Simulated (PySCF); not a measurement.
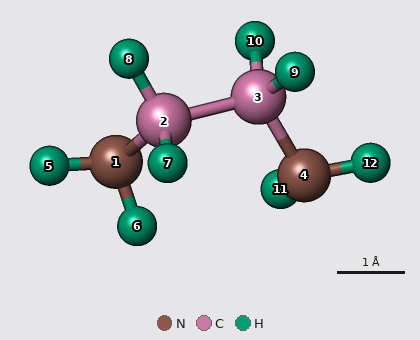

The structure as given in the input (ball-and-stick view, seen at a tilt; atoms are numbered from 1 in the order of the input). Bond lengths as drawn: C–C 1.52 Å, C–H 1.10 to 1.11 Å, C–N 1.45 Å and H–N 1.02 Å.

C₂H₈N₂: NMR shielding calculation

- system: C₂H₈N₂ (Ethylenediamine), SMILES NCCN
- method: GIAO wB97X-D/pcSseg-2 NMR shielding, non-relativistic, gas phase (PySCF 2.14.0)

The geometry comes from this level: PBE0-D3(BJ)/def2-SVP. Figures and captions count atoms from 1; the log counts them from 0 in places.

### Input
```
{"job": {"xc": "wB97X-D", "basis": "pcSseg-2", "kind": "nmr", "pop": false}, "charge": 0, "multiplicity": 1}
N      1.496818    -0.231760    -0.640015
C      0.548517    -0.529372     0.419303
C     -0.782130    -0.970567    -0.168419
N     -1.286130     0.033965    -1.088228
H      2.435265    -0.129324    -0.260177
H      1.262688     0.672606    -1.048161
H      0.362435     0.324845     1.103139
H      0.950135    -1.351018     1.034495
H     -1.505629    -1.094000     0.654026
H     -0.645431    -1.970295    -0.631215
H     -0.753260    -0.018069    -1.955343
H     -2.249810    -0.167853    -1.344595
```

The first line tells a small driver script what to run in PySCF; the rest is the geometry in Å.

Hardware: 1 CPU thread, shared host.

Launched with:
```bash
OMP_NUM_THREADS=1 python <driver script> task.json out
```

### Output
```
coarse grid: 9256 points
cycle   1  E = -190.4910361452  dE =  3.229e-01  |g| = 4.170e-01  |ddm| = 2.113e+00
cycle   2  E = -190.5041281988  dE = -1.309e-02  |g| = 3.842e-01  |ddm| = 5.933e-01
cycle   3  E = -190.5324514346  dE = -2.832e-02  |g| = 3.766e-02  |ddm| = 2.441e-01
cycle   4  E = -190.5327675029  dE = -3.161e-04  |g| = 9.715e-03  |ddm| = 3.659e-02
cycle   5  E = -190.5327965153  dE = -2.901e-05  |g| = 3.139e-03  |ddm| = 1.736e-02
cycle   6  E = -190.5327995303  dE = -3.015e-06  |g| = 1.090e-03  |ddm| = 4.396e-03
final grid: 87376 points
cycle   7  E = -190.5390442446  dE = -1.751e-04  |g| = 7.485e-03  |ddm| = 4.525e-02
cycle   8  E = -190.5390467013  dE = -2.457e-06  |g| = 7.420e-03  |ddm| = 1.023e-02
cycle   9  E = -190.5390576505  dE = -1.095e-05  |g| = 4.618e-04  |ddm| = 4.637e-03
cycle  10  E = -190.5390577119  dE = -6.145e-08  |g| = 2.991e-04  |ddm| = 7.339e-04
cycle  11  E = -190.5390577342  dE = -2.224e-08  |g| = 6.226e-05  |ddm| = 2.658e-04
cycle  12  E = -190.5390577359  dE = -1.747e-09  |g| = 1.747e-05  |ddm| = 1.054e-04
cycle  13  E = -190.5390577361  dE = -2.040e-10  |g| = 3.560e-06  |ddm| = 4.420e-05
```

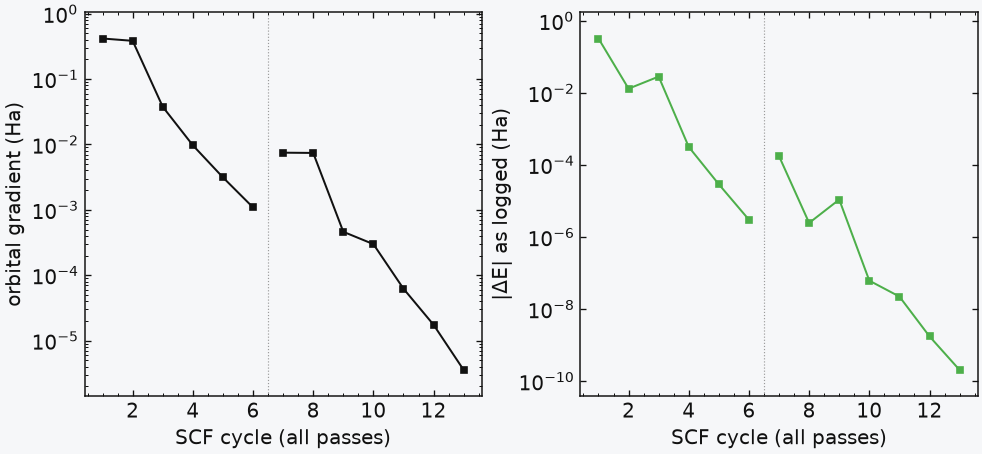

Convergence of the self-consistent field: orbital gradient and size of the energy change against the SCF cycle. The dotted line marks the change from a coarse to the final integration grid. The first 6 cycles use a coarse grid, the final grid takes over at cycle 7, and the field converges after 13 cycles in all.

```
converged SCF energy = -190.5390577361

GIAO shielding tensors (ppm)
atom      isotropic    diamagn.    paramagn.     s11        s22        s33       span
  0 N      234.317     313.275     -78.958    209.099    237.830    256.020     46.921
  1 C      136.997     239.063    -102.066    125.411    137.256    148.323     22.912
  2 C      136.895     235.902     -99.008    125.680    136.983    148.020     22.340
  3 N      234.317     308.148     -73.831    209.043    237.854    256.055     47.012
  4 H       30.707      30.733      -0.026     23.621     27.472     41.029     17.408
  5 H       30.656      32.447      -1.791     23.158     29.908     38.903     15.745
  6 H       28.417      30.680      -2.263     23.099     27.614     34.538     11.438
  7 H       28.985      29.614      -0.629     24.746     28.059     34.150      9.405
  8 H       28.988      29.324      -0.336     24.781     28.028     34.154      9.373
  9 H       28.418      28.678      -0.260     23.116     27.597     34.539     11.423
 10 H       30.659      31.293      -0.634     23.130     29.988     38.858     15.728
 11 H       30.732      29.863       0.869     23.654     27.478     41.063     17.409
```

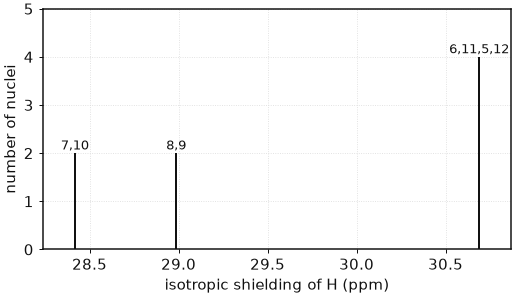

Isotropic shieldings of the hydrogen nuclei in this fixed geometry, labelled by atom number; shielding grows to the right, so chemical shift grows to the left. The least shielded is H7 (28.4 ppm), the most shielded H12 (30.7 ppm).

### Results in brief

```csv
quantity,value
outcome,converged
total energy,−190.539058 hartree
HOMO,−8.59 eV
LUMO,2.29 eV
dipole moment,0.32 D
"isotropic shielding, N",234.3 ppm
"isotropic shielding, C",136.9 to 137.0 ppm
"isotropic shielding, H",28.4 to 30.7 ppm
wall time,26 s
peak memory,1 GiB
```

Hardware used: one thread of Arm Neoverse V2. The machine was shared with other jobs.
